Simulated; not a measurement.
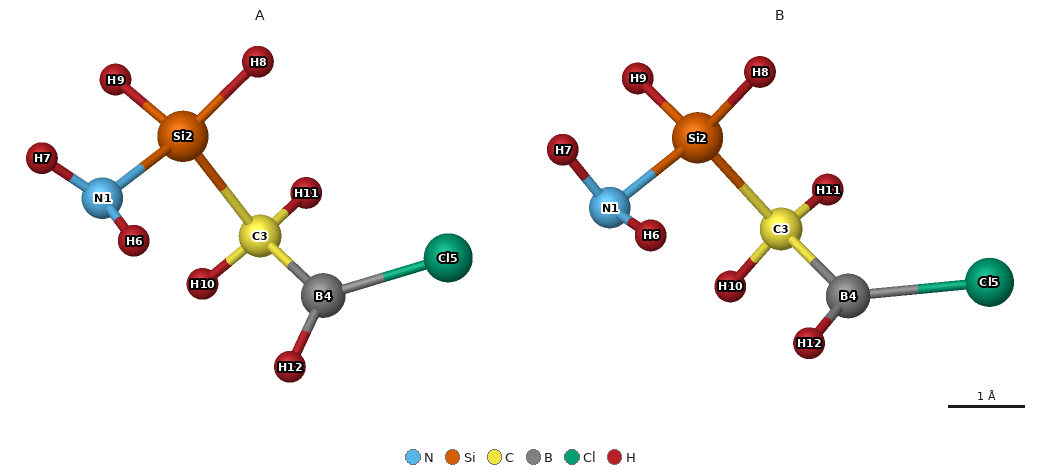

Two geometries of CH$_{7}$BClNSi (coarse preliminary run), drawn at one scale. One is the start of a relaxation, the other its converged end. The picture is a ball-and-stick view, seen from a free direction.

All numbers below come from RKS PBE-D4/def2-SVP. (force threshold 0.03 eV/Å; at most 200 steps)

Question: Which one is relaxed?

Answer: Structure A is the relaxed one. The start comes from a force field. The largest move after the best rigid fit is that of Cl5, 0.61 Å. Largest moves by element: Cl 0.61 Å, H 0.40 Å, N 0.23 Å, B 0.11 Å, C 0.10 Å, Si 0.07 Å. Near-neighbour distances that change, for instance: B4–Cl5 1.877 → 1.771 Å, C3–B4 1.647 → 1.541 Å, B4–H12 1.141 → 1.217 Å, N1–H7 1.092 → 1.024 Å. Among the angles between lasting bonds that change: Si2–N1–H7 104.8° → 117.5°, Si2–N1–H6 107.1° → 118.7°, H6–N1–H7 101.4° → 109.5°. Among other motions, groups turn about C3–B4 by about 25°. Over 12 accepted moves (14 points after the start) the energy falls by 0.640 eV. Largest force component: 3.5 eV/Å at the start, 0.015 eV/Å at the end. The line search rejected the trial steps at points 5, 10 of the run, counted from 0.

The run behind this (12 atoms in its input) took 15 s on 4 threads of Intel Xeon Platinum 8488C. Command: `dft run in.yaml --threads 4 --pin off --events-out ev --progress --plain --max-ram 10444MiB`. The host was shared with other jobs. The program was a development build.
